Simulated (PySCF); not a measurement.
**Geometry relaxation of C$_{2}$H$_{5}$BCl$_{2}$**

- system: C$_{2}$H$_{5}$BCl$_{2}$ (ethyldichloroborane)
- method: PBE0-D3(BJ)/def2-SVP geometry optimisation, gas phase (PySCF 2.14.0)

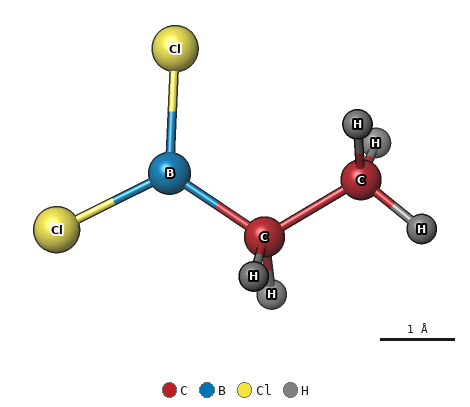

Figure 1. The structure as given in the input (ball-and-stick view, seen at a tilt). Bond lengths as drawn: B–C 1.59 Å, B–Cl 1.71 to 1.72 Å, C–C 1.53 Å and C–H 1.09 Å.

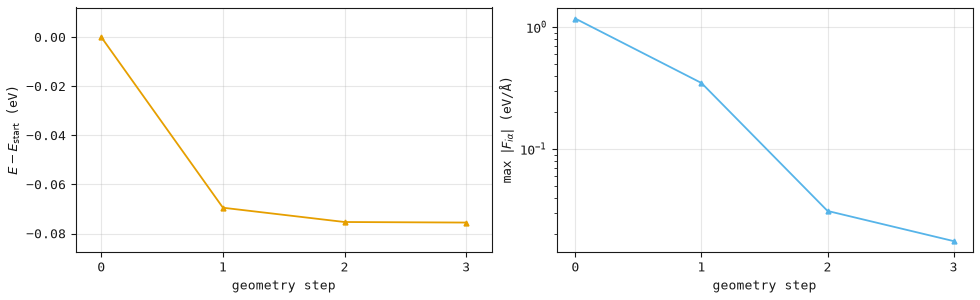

Figure 2. Progress of the relaxation, step by step (steps are counted from 0).

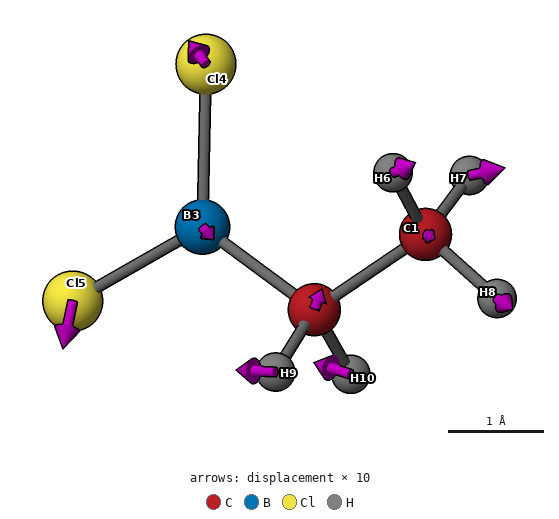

Figure 3. The starting structure with the displacements as pink arrows, magnified 10 times (ball-and-stick view, seen at a tilt). The two geometries are laid on each other by the best rigid fit. After 3 geometry steps the energy has fallen by 0.076 eV. The largest force component goes from 1.2 to 0.018 eV/Å. The largest move after the best rigid fit is that of Cl5, 0.055 Å. By element the largest moves are Cl 0.055 Å, H 0.053 Å, C 0.025 Å, B 0.021 Å. Distances before and after: B3–Cl4 1.714 → 1.754 Å, B3–Cl5 1.724 → 1.756 Å, C2–B3 1.588 → 1.562 Å, C1–H6 1.087 → 1.100 Å. Among the angles that change: B3–C2–H9 109.1° → 106.1°, C1–C2–H9 108.8° → 111.2°, C1–C2–B3 115.6° → 117.6°. (Atoms are counted from 1 in the order of the input.)

The input that produced these results follows, with the program's output.

## The input
```
{"job": {"xc": "PBE0", "basis": "def2-SVP", "d3": "d3bj", "grid": 1, "kind": "geom"}, "charge": 0, "multiplicity": 1}
C     -1.197645     0.365683    -0.000384
C     -0.000654    -0.567065    -0.203350
B      1.418100     0.048689     0.158341
Cl     1.591456     1.658587     0.721644
Cl     2.839835    -0.910373    -0.013682
H     -1.095032     1.257974    -0.612287
H     -1.268690     0.675196     1.039099
H     -2.121534    -0.136987    -0.274932
H      0.010392    -0.905866    -1.244001
H     -0.158461    -1.476529     0.384495
```

The first line tells a small driver script what to run in PySCF; the rest is the geometry in Å.

Launched with:
```bash
OMP_NUM_THREADS=1 python <driver script> task.json out
```

## What the program printed
```
step   0  E = -1023.77733525  max force = 0.022821
step   1  E = -1023.77988901  max force = 0.006768
step   2  E = -1023.78010292  max force = 0.000604
step   3  E = -1023.78011109  max force = 0.000343
optimisation converged
```

## Trajectory as extended XYZ (Å, eV, eV/Å), 4 frames, from step=0 to step=3
```
10
Properties=species:S:1:pos:R:3:forces:R:3 step=0 energy=-27858.40027
C    -1.1977    0.3657   -0.0004    0.5757  -0.4620  -0.1009
C    -0.0006   -0.5671   -0.2034   -0.0383   0.8775   0.3062
B     1.4181    0.0487    0.1583   -1.1735  -0.8336  -0.4077
Cl    1.5915    1.6586    0.7216    0.0679   0.9916   0.3455
Cl    2.8398   -0.9104   -0.0137    0.7314  -0.5169  -0.1074
H    -1.0950    1.2580   -0.6123   -0.0410   0.4244  -0.2139
H    -1.2687    0.6752    1.0391   -0.1086   0.2004   0.4173
H    -2.1215   -0.1370   -0.2749   -0.4305  -0.1376  -0.0922
H     0.0104   -0.9059   -1.2440    0.2335  -0.1819  -0.3262
H    -0.1585   -1.4765    0.3845    0.1834  -0.3619   0.1793
10
Properties=species:S:1:pos:R:3:forces:R:3 step=1 energy=-27858.46976
C    -1.2122    0.3445    0.0074   -0.0534   0.1085   0.0250
C     0.0032   -0.5467   -0.1907   -0.1637  -0.1943  -0.0909
B     1.4021    0.0533    0.1303    0.3427   0.2352   0.1417
Cl    1.6017    1.7145    0.7096   -0.0320  -0.3480  -0.1253
Cl    2.8645   -0.9180   -0.0697   -0.2262   0.1529   0.0176
H    -1.1436    1.2569   -0.6061   -0.0113  -0.0306   0.0233
H    -1.3041    0.6705    1.0556    0.0002  -0.0086  -0.0360
H    -2.1450   -0.1730   -0.2653    0.0371   0.0009   0.0084
H     0.0510   -0.9196   -1.2342    0.0444   0.0249   0.0650
H    -0.0912   -1.4781    0.4040    0.0622   0.0592  -0.0288
10
Properties=species:S:1:pos:R:3:forces:R:3 step=2 energy=-27858.47558
C    -1.2171    0.3371    0.0083   -0.0182   0.0282   0.0056
C     0.0045   -0.5470   -0.1913    0.0181  -0.0311  -0.0068
B     1.4043    0.0665    0.1339    0.0125  -0.0120  -0.0022
Cl    1.5950    1.7132    0.7099   -0.0063  -0.0228  -0.0048
Cl    2.8600   -0.8971   -0.0766   -0.0310   0.0275   0.0013
H    -1.1568    1.2484   -0.6063   -0.0050  -0.0150   0.0074
H    -1.3095    0.6635    1.0558    0.0008  -0.0066  -0.0153
H    -2.1454   -0.1888   -0.2619    0.0156   0.0041   0.0058
H     0.0648   -0.9170   -1.2333    0.0051   0.0104   0.0146
H    -0.0730   -1.4776    0.4039    0.0083   0.0172  -0.0056
10
Properties=species:S:1:pos:R:3:forces:R:3 step=3 energy=-27858.47580
C    -1.2201    0.3267    0.0130    0.0084  -0.0003  -0.0027
C     0.0089   -0.5475   -0.1901   -0.0110   0.0062  -0.0018
B     1.4034    0.0797    0.1270   -0.0059  -0.0072   0.0070
Cl    1.5823    1.7260    0.7049   -0.0081   0.0059   0.0028
Cl    2.8647   -0.8693   -0.0926    0.0176  -0.0029  -0.0063
H    -1.1700    1.2367   -0.6036   -0.0040   0.0000  -0.0014
H    -1.3110    0.6537    1.0597    0.0003   0.0001   0.0013
H    -2.1443   -0.2077   -0.2525    0.0002  -0.0035   0.0017
H     0.0689   -0.9190   -1.2309   -0.0009   0.0011  -0.0025
H    -0.0567   -1.4764    0.4082    0.0033   0.0004   0.0019
```

## Summary

| quantity | value |
| --- | --- |
| outcome | converged |
| total energy | −1023.780111 hartree |
| dipole moment | 1.39 D |
| point group | Cs |
| hardware | 1 CPU thread, shared host |
| wall time | 15 s |
| peak memory | 0.42 GiB |
